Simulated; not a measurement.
# ZrTiO4: band edges up the ladder, part 2 of 4

Aim: the gap, band edges and levels at named points of ZrTiO4.

DFT PBEsol, scalar-relativistic, plane waves, PAW. Earlier steps stand in the parts before.

**3. Rough relaxation on the coarse mesh**

input.yaml reads:

```yaml
crystal:
  lattice:
    - [4.61936158, 0.0, 0.0]
    - [0.0, 5.60949552, 0.0]
    - [0.0, 0.0, 4.98913342]
  atoms:
    - { symbol: Zr, position: [0.5, 0.67299093, 0.75] }
    - { symbol: Zr, position: [0.0, 0.82700907, 0.25] }
    - { symbol: Ti, position: [0.5, 0.32700907, 0.25] }
    - { symbol: Ti, position: [0.0, 0.17299093, 0.75] }
    - { symbol: O, position: [0.72854938, 0.61827536, 0.08135092] }
    - { symbol: O, position: [0.22854938, 0.88172464, 0.91864908] }
    - { symbol: O, position: [0.77145062, 0.88172464, 0.58135092] }
    - { symbol: O, position: [0.27145062, 0.61827536, 0.41864908] }
    - { symbol: O, position: [0.72854938, 0.38172464, 0.58135092] }
    - { symbol: O, position: [0.22854938, 0.11827536, 0.41864908] }
    - { symbol: O, position: [0.77145062, 0.11827536, 0.08135092] }
    - { symbol: O, position: [0.27145062, 0.38172464, 0.91864908] }
basis:
  ecutwfc: 420
kpoints:
  mp_grid: { grid: [4, 4, 4] }
hamiltonian:
  xc: pbesol
scf:
  occupations: { method: gaussian, width: 0.1 }
output:
  forces: true
  stress: true
  eigenvalues: true
relax:
  adjacent_minimum: "off"
  f_tol: 0.05
  max_steps: 80
  cell: { stress_tol: 0.5 }
```

Run with:

```console
dft run input.yaml --threads 4 --pin off --max-ram 10240MiB --backend cpu --events-out ev --progress --plain --runs-dir out
```

Output:

```text
Warning: RAYON_NUM_THREADS=4 ignored (pool sized by the plan → 4); use --threads N
Engine: dft, aarch64-unknown-linux-gnu
Pseudopotentials: kind: paw
Pseudopotential: Zr, paw, valence charge 12, recommended cutoff 420 eV (normal), Zr.paw
Pseudopotential: Ti, paw, valence charge 12, recommended cutoff 420 eV (normal), Ti.paw
Pseudopotential: O, paw, valence charge 6, recommended cutoff 420 eV (normal), O.paw
Functional definition: PBEsol
  exchange = pbesol_x
  correlation = pbesol_c
Crystal: 12 atoms, lattice volume = 129.280 Å³
Basis set: ecut = 420 eV, 2549 PW (Γ), exchange–correlation on 64×80×72 points (8 copies of the dense FFT grid, shifted against one another)
Bands: 60, of which v1, the nominal top of the filled ones, is band 48 counted from 1 (47 counted from 0)
Symmetry: 4 space group operations
Space group: P21212 (ITA 18), of the structure as read, at distance tolerance 5.1e-5 Å
k-points: 27 of 64 (time reversal used)
Non-local potential: Zr, projectors of the file, l = 0: 3, l = 1: 2, l = 2: 2, l = 3: 2
Non-local potential: Ti, projectors of the file, l = 0: 3, l = 1: 2, l = 2: 3, l = 3: 1
Non-local potential: O, projectors of the file, l = 0: 2, l = 1: 2, l = 2: 1
PAW form: soft (Blöchl's): semilocal exchange-correlation on the pseudo side does not see the compensation charge
PAW frozen core: Zr, regenerated for the run's functional, and the local potential with it (the file was generated under x = pbe(κ = 0.804, μ = 0.2195149727645171), c = pbe(β = 0.06672455060314922))
PAW frozen core: Ti, regenerated for the run's functional, and the local potential with it (the file was generated under x = pbe(κ = 0.804, μ = 0.2195149727645171), c = pbe(β = 0.06672455060314922))
PAW frozen core: O, regenerated for the run's functional, and the local potential with it (the file was generated under x = pbe(κ = 0.804, μ = 0.2195149727645171), c = pbe(β = 0.06672455060314922))
PAW one-centre angular grid: Zr, 590 points (default); XC on 64 Gauss nodes
PAW one-centre angular grid: Ti, 590 points (default); XC on 64 Gauss nodes
PAW one-centre angular grid: O, 110 points (default); XC on 64 Gauss nodes
Initial density: superposition of atomic densities (neutral atoms: chi_scale 0, normalization atom), corrected by the library's trained network
Initial wavefunctions: pseudopotential atomic-orbital guess
Functional: x = pbesol(κ = 0.804, μ = 0.12345679012345678), c = pbesol(β = 0.046)
SCF iter   1: F=—  HF=-17709.450246 eV  |F-HF|=—  |Δ(HF+E_count)|=         —  Δρ=1.88e-2  dr2=3.71e-1  ethr=1.77e-3  ⟨swp⟩=4.8  Hψ=6108  notcnv=0
preconditioner: auto → Resta (q_TF=auto, 2.596 Å⁻¹)  ε∞=5.7  [insulator: Δε(μ)=2.486 eV  Ē_g=13.178 eV  σ=0.100 eV  W_gap=1.00  n_scr=34 (ndim 8)  ℏωp=28.5 eV  f_vac=0.016  D(μ)=0.00/eV (n_scr^D=0)  ε∞_Penn≈5.7]
SCF iter   2: F=—  HF=-17709.380562 eV  |F-HF|=—  |Δ(HF+E_count)|=   6.97e-2  Δρ=7.93e-3  dr2=7.92e-2  ethr=3.86e-4  ⟨swp⟩=2.0  Hψ=2707  notcnv=0  defer=162
SCF iter   3: F=—  HF=-17709.367194 eV  |F-HF|=—  |Δ(HF+E_count)|=   1.34e-2  Δρ=2.52e-3  dr2=6.02e-3  ethr=8.25e-5  ⟨swp⟩=2.0  Hψ=2258  notcnv=0  defer=162
SCF iter   4: F=—  HF=-17709.366506 eV  |F-HF|=—  |Δ(HF+E_count)|=   6.88e-4  Δρ=1.05e-3  dr2=1.19e-3  ethr=6.27e-6  ⟨swp⟩=2.0  Hψ=2147  notcnv=0  defer=162
SCF iter   5: F=—  HF=-17709.366485 eV  |F-HF|=—  |Δ(HF+E_count)|=   2.09e-5  Δρ=3.80e-4  dr2=1.51e-4  ethr=1.24e-6  ⟨swp⟩=2.1  Hψ=2154  notcnv=0  defer=162
SCF iter   6: F=—  HF=-17709.366516 eV  |F-HF|=—  |Δ(HF+E_count)|=   3.17e-5  Δρ=1.03e-4  dr2=1.21e-5  ethr=1.58e-7  ⟨swp⟩=2.0  Hψ=2089  notcnv=0  defer=162
SCF iter   7: F=—  HF=-17709.366426 eV  |F-HF|=—  |Δ(HF+E_count)|=   9.08e-5  Δρ=2.46e-5  dr2=8.63e-7  ethr=1.26e-8  ⟨swp⟩=2.0  Hψ=2281  notcnv=0  defer=162
SCF iter   8: F=—  HF=-17709.366426 eV  |F-HF|=—  |Δ(HF+E_count)|=   4.67e-7  Δρ=1.09e-5  dr2=1.95e-7  ethr=1.04e-10  ⟨swp⟩=9.1  Hψ=7094  notcnv=0
SCF iter   9: F=-17709.366426 eV  HF=-17709.366426 eV  |F-HF|=3.13e-9  |Δ(HF+E_count)|=   1.17e-8  Δρ=2.17e-6  dr2=6.70e-9  ethr=1.04e-10  ⟨swp⟩=4.0  Hψ=4661  notcnv=0
SCF 1 converged in 9 iterations: F = -17709.366426 eV  dr2 = 6.70e-9
relax step   1: F+E_penalty+E_count = -17709.36642596 eV  Δ(F+E_penalty+E_count) = +0.000e0 eV  max|allowed force component| = 2.508e0 eV/Å  Δτ_max = 0.0000 Å  P = +15.827 GPa  Ω = 129.280 Å³  (9 SCF iters, dr2 threshold 1.00e-7 eV, accepted)
Crystal: 12 atoms, lattice volume = 136.145 Å³
Basis set: ecut = 420 eV, 2665 PW (Γ), exchange–correlation on 64×80×72 points (8 copies of the dense FFT grid, shifted against one another)
Initial density: handed on by an earlier stage of this run
Initial wavefunctions: those handed on with the density
iter 1 solved again at ethr=5.42e-4 eV; its pass at ethr=3.10e-3 eV (dr2=5.20e-1 eV) is discarded
SCF iter   1: F=—  HF=-17710.555627 eV  |F-HF|=—  |Δ(HF+E_count)|=         —  Δρ=1.49e-2  dr2=5.21e-1  ethr=5.42e-4  ⟨swp⟩=1.0  Hψ=8627  notcnv=0
preconditioner: auto → Resta (q_TF=auto, 2.574 Å⁻¹)  ε∞=5.5  [insulator: Δε(μ)=2.420 eV  Ē_g=13.033 eV  σ=0.100 eV  W_gap=1.00  n_scr=34 (ndim 8)  ℏωp=27.7 eV  f_vac=0.022  D(μ)=0.00/eV (n_scr^D=0)  ε∞_Penn≈5.5]
SCF iter   2: F=—  HF=-17710.458659 eV  |F-HF|=—  |Δ(HF+E_count)|=   9.70e-2  Δρ=7.91e-3  dr2=1.02e-1  ethr=5.42e-4  ⟨swp⟩=2.7  Hψ=2805  notcnv=0  defer=5
SCF iter   3: F=—  HF=-17710.439014 eV  |F-HF|=—  |Δ(HF+E_count)|=   1.96e-2  Δρ=4.55e-3  dr2=3.53e-2  ethr=1.07e-4  ⟨swp⟩=2.1  Hψ=2598  notcnv=0  defer=23
SCF iter   4: F=—  HF=-17710.432223 eV  |F-HF|=—  |Δ(HF+E_count)|=   6.79e-3  Δρ=1.27e-3  dr2=2.57e-3  ethr=3.67e-5  ⟨swp⟩=2.1  Hψ=2241  notcnv=0  defer=24
SCF iter   5: F=—  HF=-17710.432144 eV  |F-HF|=—  |Δ(HF+E_count)|=   7.89e-5  Δρ=6.72e-4  dr2=4.93e-4  ethr=2.67e-6  ⟨swp⟩=2.0  Hψ=2188  notcnv=0  defer=24
SCF iter   6: F=—  HF=-17710.432120 eV  |F-HF|=—  |Δ(HF+E_count)|=   2.44e-5  Δρ=2.09e-4  dr2=7.22e-5  ethr=5.13e-7  ⟨swp⟩=2.0  Hψ=2224  notcnv=0  defer=39
SCF iter   7: F=—  HF=-17710.432153 eV  |F-HF|=—  |Δ(HF+E_count)|=   3.32e-5  Δρ=7.14e-5  dr2=6.63e-6  ethr=7.52e-8  ⟨swp⟩=2.0  Hψ=2174  notcnv=0  defer=39
SCF iter   8: F=-17710.432159 eV  HF=-17710.432159 eV  |F-HF|=8.49e-8  |Δ(HF+E_count)|=   6.07e-6  Δρ=1.31e-5  dr2=2.92e-7  ethr=1.25e-9  ⟨swp⟩=7.8  Hψ=6800  notcnv=0
SCF 2 converged in 8 iterations: F = -17710.432159 eV  dr2 = 2.92e-7
relax step   2: F+E_penalty+E_count = -17710.43215897 eV  Δ(F+E_penalty+E_count) = -1.066e0 eV  max|allowed force component| = 3.253e-1 eV/Å  Δτ_max = 0.0994 Å  P = -1.879 GPa  Ω = 136.145 Å³  energy of the carried Pulay correction = -3.386e-2 eV  (8 SCF iters, dr2 threshold 1.20e-6 eV, accepted)
Crystal: 12 atoms, lattice volume = 134.862 Å³
Basis set: ecut = 420 eV, 2641 PW (Γ), exchange–correlation on 64×80×72 points (8 copies of the dense FFT grid, shifted against one another)
iter 1 solved again at ethr=7.34e-6 eV; its pass at ethr=3.10e-3 eV (dr2=7.04e-3 eV) is discarded
SCF iter   1: F=—  HF=-17710.472863 eV  |F-HF|=—  |Δ(HF+E_count)|=         —  Δρ=2.37e-3  dr2=7.30e-3  ethr=7.34e-6  ⟨swp⟩=1.2  Hψ=7362  notcnv=0
preconditioner: auto → Resta (q_TF=auto, 2.578 Å⁻¹)  ε∞=5.4  [insulator: Δε(μ)=2.772 eV  Ē_g=13.260 eV  σ=0.100 eV  W_gap=1.00  n_scr=34 (ndim 8)  ℏωp=27.9 eV  f_vac=0.014  D(μ)=0.00/eV (n_scr^D=0)  ε∞_Penn≈5.4]
SCF iter   2: F=—  HF=-17710.471375 eV  |F-HF|=—  |Δ(HF+E_count)|=   1.49e-3  Δρ=1.08e-3  dr2=1.41e-3  ethr=7.34e-6  ⟨swp⟩=2.0  Hψ=2257  notcnv=0
SCF iter   3: F=—  HF=-17710.471178 eV  |F-HF|=—  |Δ(HF+E_count)|=   1.96e-4  Δρ=5.75e-4  dr2=3.91e-4  ethr=1.47e-6  ⟨swp⟩=2.3  Hψ=2309  notcnv=0
SCF iter   4: F=—  HF=-17710.471040 eV  |F-HF|=—  |Δ(HF+E_count)|=   1.39e-4  Δρ=2.28e-4  dr2=7.21e-5  ethr=4.08e-7  ⟨swp⟩=2.0  Hψ=2299  notcnv=0
SCF iter   5: F=—  HF=-17710.471035 eV  |F-HF|=—  |Δ(HF+E_count)|=   4.75e-6  Δρ=1.04e-4  dr2=1.43e-5  ethr=7.52e-8  ⟨swp⟩=2.0  Hψ=2179  notcnv=0
SCF iter   6: F=—  HF=-17710.471034 eV  |F-HF|=—  |Δ(HF+E_count)|=   5.08e-7  Δρ=3.64e-5  dr2=1.65e-6  ethr=1.49e-8  ⟨swp⟩=2.0  Hψ=2210  notcnv=0
SCF iter   7: F=-17710.471035 eV  HF=-17710.471035 eV  |F-HF|=7.16e-8  |Δ(HF+E_count)|=   7.75e-7  Δρ=8.01e-6  dr2=9.72e-8  ethr=1.25e-9  ⟨swp⟩=5.6  Hψ=5416  notcnv=0
SCF 3 converged in 7 iterations: F = -17710.471035 eV  dr2 = 9.72e-8
relax step   3: F+E_penalty+E_count = -17710.47103520 eV  Δ(F+E_penalty+E_count) = -3.888e-2 eV  max|allowed force component| = 2.055e-1 eV/Å  Δτ_max = 0.0180 Å  P = -0.048 GPa  Ω = 134.862 Å³  energy of the carried Pulay correction = -2.766e-2 eV  (7 SCF iters, dr2 threshold 1.20e-6 eV, accepted)
[... 11 lines left out ...]
relax step   4: F+E_penalty+E_count = -17710.48289896 eV  Δ(F+E_penalty+E_count) = -1.186e-2 eV  max|allowed force component| = 1.111e-1 eV/Å  Δτ_max = 0.0128 Å  P = +0.380 GPa  Ω = 134.511 Å³  energy of the carried Pulay correction = -2.596e-2 eV  (6 SCF iters, dr2 threshold 1.20e-6 eV, accepted)
[... 10 lines left out ...]
relax step   5: F+E_penalty+E_count = -17710.48257718 eV  Δ(F+E_penalty+E_count) = +3.218e-4 eV  max|allowed force component| = 1.135e-1 eV/Å  Δτ_max = 0.0114 Å  P = -0.024 GPa  Ω = 134.669 Å³  energy of the carried Pulay correction = -2.673e-2 eV  (6 SCF iters, dr2 threshold 7.72e-7 eV, accepted)
[... 10 lines left out ...]
relax step   6: F+E_penalty+E_count = -17710.48416773 eV  Δ(F+E_penalty+E_count) = -1.591e-3 eV  max|allowed force component| = 1.080e-2 eV/Å  Δτ_max = 0.0071 Å  P = +0.005 GPa  Ω = 134.708 Å³  energy of the carried Pulay correction = -2.691e-2 eV  (6 SCF iters, dr2 threshold 8.05e-7 eV, accepted)
[... 10 lines left out ...]
relax step   7: F+E_penalty+E_count = -17710.51852642 eV  Δ(F+E_penalty+E_count) = -3.436e-2 eV  max|allowed force component| = 1.080e-2 eV/Å  Δτ_max = 0.0000 Å  P = +0.407 GPa  Ω = 134.708 Å³  stress off target by 5.04e-1 GPa  SCF on the basis re-selected at this cell (its energy is not comparable with the rows above)  (6 SCF iters)
[... 11 lines left out ...]
relax step   8: F+E_penalty+E_count = -17710.51763058 eV  Δ(F+E_penalty+E_count) = +8.958e-4 eV  max|allowed force component| = 1.413e-2 eV/Å  Δτ_max = 0.0047 Å  P = +0.008 GPa  Ω = 134.940 Å³  energy of the carried Pulay correction = -1.125e-3 eV  (5 SCF iters, dr2 threshold 6.35e-7 eV, accepted)
iter 1 solved again at ethr=2.62e-8 eV; its pass at ethr=3.10e-3 eV (dr2=2.52e-5 eV) is discarded
SCF iter   1: F=—  HF=-17710.518720 eV  |F-HF|=—  |Δ(HF+E_count)|=         —  Δρ=6.88e-5  dr2=4.28e-7  ethr=2.62e-8  ⟨swp⟩=3.3  Hψ=10763  notcnv=0
preconditioner: auto → Resta (q_TF=auto, 2.578 Å⁻¹)  ε∞=5.4  [insulator: Δε(μ)=2.786 eV  Ē_g=13.250 eV  σ=0.100 eV  W_gap=1.00  n_scr=34 (ndim 8)  ℏωp=27.9 eV  f_vac=0.015  D(μ)=0.00/eV (n_scr^D=0)  ε∞_Penn≈5.4]
SCF iter   2: F=—  HF=-17710.518651 eV  |F-HF|=—  |Δ(HF+E_count)|=   6.91e-5  Δρ=3.46e-5  dr2=9.96e-8  ethr=4.46e-10  ⟨swp⟩=2.0  Hψ=2688  notcnv=0
SCF iter   3: F=—  HF=-17710.518658 eV  |F-HF|=—  |Δ(HF+E_count)|=   6.70e-6  Δρ=7.26e-6  dr2=2.43e-8  ethr=1.04e-10  ⟨swp⟩=2.0  Hψ=2224  notcnv=0
SCF iter   4: F=-17710.518658 eV  HF=-17710.518658 eV  |F-HF|=3.34e-9  |Δ(HF+E_count)|=   2.07e-7  Δρ=2.11e-6  dr2=5.58e-9  ethr=1.25e-11  ⟨swp⟩=5.8  Hψ=5621  notcnv=0
SCF 9 converged in 4 iterations: F = -17710.518658 eV  dr2 = 5.58e-9
relax step   9: F+E_penalty+E_count = -17710.51865813 eV  Δ(F+E_penalty+E_count) = -1.028e-3 eV  max|allowed force component| = 1.406e-2 eV/Å  Δτ_max = 0.0000 Å  P = +0.015 GPa  Ω = 134.940 Å³  stress off target by 1.26e-1 GPa  SCF on the basis re-selected at this cell (its energy is not comparable with the rows above)  (4 SCF iters)
basis re-selected at this cell: Δ(F+E_penalty+E_count) = -1.028e-3 eV, ΔP = +0.007 GPa vs the last step (what re-selecting the basis moved, of the pressure what is left beyond the Pulay correction that the steps carried, after the strain that the cell walked since its last selection, with what the two solves' SCF thresholds leave and, on support functions, any second-order correction that the steps lacked; it is no measure of the basis error at this ecutwfc). This SCF's stress stands 1.26e-1 GPa from its target on what of the cell is left free (relax.cell.stress_tol is 5.00e-1 GPa) and its largest allowed force component is 1.41e-2 eV/Å (relax.f_tol is 5.00e-2 eV/Å): within both
SCF converged after 4 iterations
Free energy (F): -17710.518658 eV
Harris-Foulkes:  -17710.518658 eV  (|F-HF|=3.34e-9)
Internal energy: -17710.518658 eV  (E = F + TS)
E sigma→0 (E₀):  -17710.518658 eV
Fermi energy:    10.499448 eV
--- Per-component energies (eV) ---
  E_band       = -596.811180
  E_kinetic    = 2615.715103
  E_local      = -5687.401038  (includes V_loc(G=0)·N_el)
  E_nonlocal   = 547.930553
  E_hartree    = 2041.654790
  E_xc         = -1103.001869
  E_vxc        = -1379.291157  (∫ρ·V_xc dr)
  E_paw        = -9055.719331  (= ΣΔE_a)
  E_vpaw       = -777.094283  (= ΣTr[D̂ρ^β])
  E_aug_tail   = 0.019989  (compensation charges beyond the density's cutoff)
  E_ewald      = -7070.609368
  E_core_change = 0.892513  (= ΣΔE_core)
  E_smearing   = -0.000000  (= −TS)
  E_closure    = 0.000000  (closes the sum)
  Σ components = -17710.518658   (vs F -17710.518658, Δ=0.00e0)
--- Forces (eV/Å), atoms counted from 1 ---
  atom   1  Zr    -0.00000000    -0.01073997     0.00000000
  atom   2  Zr     0.00000000     0.01073997     0.00000000
  atom   3  Ti    -0.00000000     0.00343040    -0.00000000
  atom   4  Ti    -0.00000000    -0.00343040    -0.00000000
  atom   5  O     -0.00001191    -0.01406205     0.00137715
  atom   6  O     -0.00001191     0.01406205    -0.00137715
  atom   7  O      0.00001191     0.01406205     0.00137715
  atom   8  O      0.00001191    -0.01406205    -0.00137715
  atom   9  O     -0.00627976    -0.00625058     0.00215283
  atom  10  O     -0.00627976     0.00625058    -0.00215283
  atom  11  O      0.00627976     0.00625058     0.00215283
  atom  12  O      0.00627976    -0.00625058    -0.00215283
  max |Σ_I F_I| component: 6.59e-17 eV/Å
--- Stress (GPa, compression-positive) ---
       -0.101421      -0.000000       0.000000
       -0.000000       0.126135       0.000000
        0.000000       0.000000       0.019646
  P = ⅓ Tr σ = 0.0148 GPa (0.148 kbar)
--- Band table (eV; the first three rows and the last of 27) ---
  k-point 0: bands = ["-46.9330", "-46.9235", "-37.9139", "-37.8754", "-23.3768", "-23.3364", "-23.3227", "-23.3104", "-23.2648", "-23.2106", "-16.5353", "-16.4442", "-16.2453", "-16.1548", "-16.0674", "-16.0107", "-8.1977", "-7.3246", "-6.8533", "-6.8471", "-6.7395", "-6.6722", "-6.1806", "-6.1508", "4.2103", "4.5820", "4.8247", "4.9386", "5.3306", "5.3899", "5.6610", "5.9797", "6.1172", "6.3971", "6.7712", "6.8198", "6.9092", "7.1576", "7.4156", "7.6222", "7.6851", "8.0359", "8.3651", "8.6490", "8.6570", "8.8228", "9.0651", "9.1066", "11.8922", "12.2175", "12.2834", "12.7892", "12.8095", "12.8684", "13.5704", "14.0152", "14.2966", "14.8518", "14.9013", "14.9709"]
  k-point 1: bands = ["-46.9316", "-46.9249", "-37.9082", "-37.8811", "-23.3672", "-23.3322", "-23.3296", "-23.2960", "-23.2744", "-23.2240", "-16.5001", "-16.4069", "-16.2304", "-16.2101", "-16.0789", "-16.0527", "-7.9532", "-7.2970", "-7.0447", "-6.9956", "-6.5823", "-6.5234", "-6.3290", "-6.2210", "4.5057", "4.6623", "4.8451", "4.9889", "5.0273", "5.4417", "5.6649", "5.7751", "6.1955", "6.2935", "6.6683", "6.8438", "7.0194", "7.3934", "7.4227", "7.6296", "7.8699", "7.9833", "8.0436", "8.3543", "8.5288", "8.9222", "8.9900", "8.9979", "11.9807", "12.1359", "12.5146", "12.7770", "12.8257", "13.0818", "13.7508", "13.8298", "14.2785", "14.7220", "14.7982", "14.9568"]
  k-point 2: bands = ["-46.9282", "-46.9282", "-37.8946", "-37.8946", "-23.3486", "-23.3486", "-23.3076", "-23.3076", "-23.2562", "-23.2562", "-16.4076", "-16.4076", "-16.2468", "-16.2468", "-16.0956", "-16.0956", "-7.4407", "-7.4407", "-7.1343", "-7.1343", "-6.6180", "-6.6180", "-6.2697", "-6.2697", "4.5202", "4.5202", "5.0967", "5.0967", "5.3962", "5.3962", "5.6965", "5.6965", "6.1702", "6.1702", "6.6058", "6.6058", "7.1372", "7.1372", "7.3958", "7.3958", "7.8804", "7.8804", "8.2734", "8.2734", "8.7051", "8.7051", "8.9837", "8.9837", "11.9996", "11.9996", "12.8604", "12.8604", "13.0827", "13.0827", "13.6291", "13.6291", "14.4554", "14.4554", "14.7788", "14.7788"]
  k-point 26: bands = ["-46.9282", "-46.9282", "-37.8944", "-37.8944", "-23.3581", "-23.3581", "-23.3304", "-23.3304", "-23.2253", "-23.2253", "-16.5343", "-16.5343", "-16.1955", "-16.1955", "-16.0167", "-16.0167", "-7.3678", "-7.3678", "-7.2348", "-7.2348", "-6.5903", "-6.5903", "-6.2897", "-6.2897", "4.8417", "4.8417", "4.9925", "4.9925", "5.3673", "5.3673", "5.4830", "5.4830", "6.4599", "6.4599", "6.7661", "6.7661", "7.4718", "7.4718", "7.5069", "7.5069", "8.0145", "8.0145", "8.1173", "8.1173", "8.3724", "8.3724", "8.3961", "8.3961", "12.3967", "12.3967", "12.4371", "12.4371", "12.9628", "12.9628", "13.6861", "13.6861", "14.3952", "14.3952", "14.7834", "14.7834"]
--- Relaxed structure (7 steps of the walk, 7 accepted, 2 SCFs on fresh bases) ---
  F+E_penalty+E_count = -17710.51865813 eV   max|allowed force component| = 1.406e-2 eV/Å   (the final SCF, on the basis selected at the relaxed cell)
  cell:  # Å, volume = 134.9397 Å³
    - [4.732086368389618, 0.0, 0.0]
    - [0.0, 5.619926690220476, 0.0]
    - [0.0, 0.0, 5.074068388134636]
  atoms:
    - { symbol: Zr, position: [0.49999999999999994, 0.6730784086485171, 0.7500000000000001] }
    - { symbol: Zr, position: [3.12944304448092e-20, 0.8269215913514828, 0.25] }
    - { symbol: Ti, position: [0.49999999999999994, 0.31919899526700424, 0.25] }
    - { symbol: Ti, position: [3.12944304448092e-20, 0.18080100473299582, 0.7500000000000001] }
    - { symbol: O, position: [0.7169101148238157, 0.6005383577626657, 0.08941263775721733] }
    - { symbol: O, position: [0.2169101148238159, 0.8994616422373344, 0.910587362242783] }
    - { symbol: O, position: [0.783089885176184, 0.8994616422373344, 0.5894126377572173] }
    - { symbol: O, position: [0.28308988517618405, 0.6005383577626657, 0.4105873622427827] }
    - { symbol: O, position: [0.7372680173875293, 0.3752501576031219, 0.5726079983189157] }
    - { symbol: O, position: [0.23726801738752923, 0.1247498423968781, 0.4273920016810843] }
    - { symbol: O, position: [0.7627319826124704, 0.1247498423968781, 0.0726079983189156] }
    - { symbol: O, position: [0.2627319826124707, 0.3752501576031219, 0.9273920016810846] }
```

Wall time 52 s (4 threads of Arm Neoverse V2, shared host); peak memory 0.49 GiB.

Relaxation path:

| step | E - E(step 1) (eV/cell) | largest force component (eV/Å) | pressure (GPa) | volume (Å³) |
| --- | --- | --- | --- | --- |
| 1 | 0.0000 | 2.5079 | 15.83 | 129.28 |
| 2 | -1.0657 | 0.3253 | -1.88 | 136.14 |
| 3 | -1.1046 | 0.2055 | -0.05 | 134.86 |
| 4 | -1.1165 | 0.1111 | 0.38 | 134.51 |
| 5 | -1.1162 | 0.1135 | -0.02 | 134.67 |
| 6 | -1.1177 | 0.0108 | 0.01 | 134.71 |
| 7 | -1.1521 | 0.0108 | 0.41 | 134.71 |
| 8 | -1.1512 | 0.0141 | 0.01 | 134.94 |
| 9 | -1.1522 | 0.0141 | 0.01 | 134.94 |

Step 1 is the start. Steps 7, 9 each repeat the geometry before them on a plane-wave basis chosen anew, so the energy can jump there without any move.

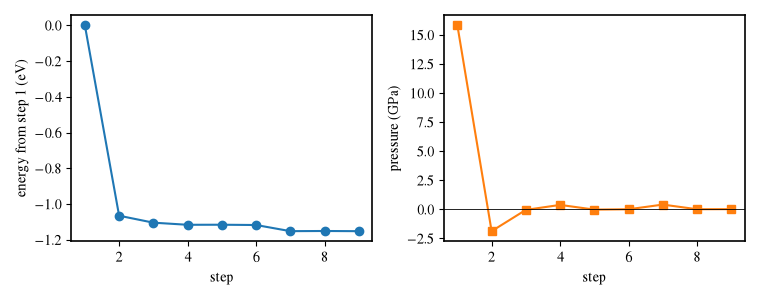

Energy and pressure along the relaxation.

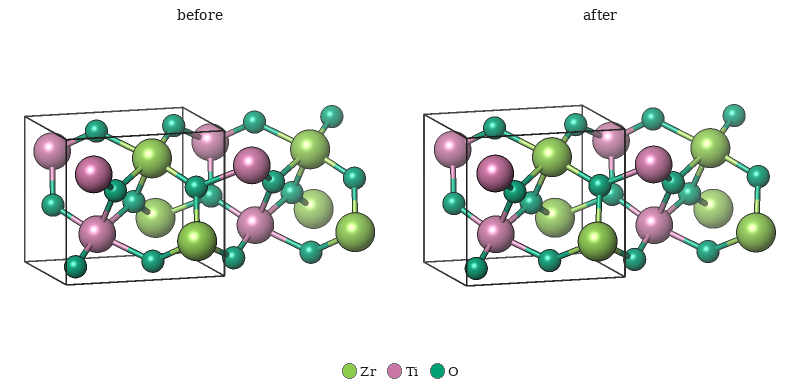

Before and after, at one scale.

|  | before | after | change |
| --- | --- | --- | --- |
| a (Å) | 4.619 | 4.732 | +2.4 % |
| b (Å) | 5.609 | 5.620 | +0.2 % |
| c (Å) | 4.989 | 5.074 | +1.7 % |
| volume (Å³/atom) | 10.77 | 11.24 | +4.4 % |
| shortest distance (Å) | 1.911 | 1.884 | -1.4 % |
| space group (0.01 Å) | P2_12_12 | P2_12_12 | same |

Forces and stress were held to the start's 4 operations: a distortion of lower symmetry was not tested.

[end of part 2 of 4]
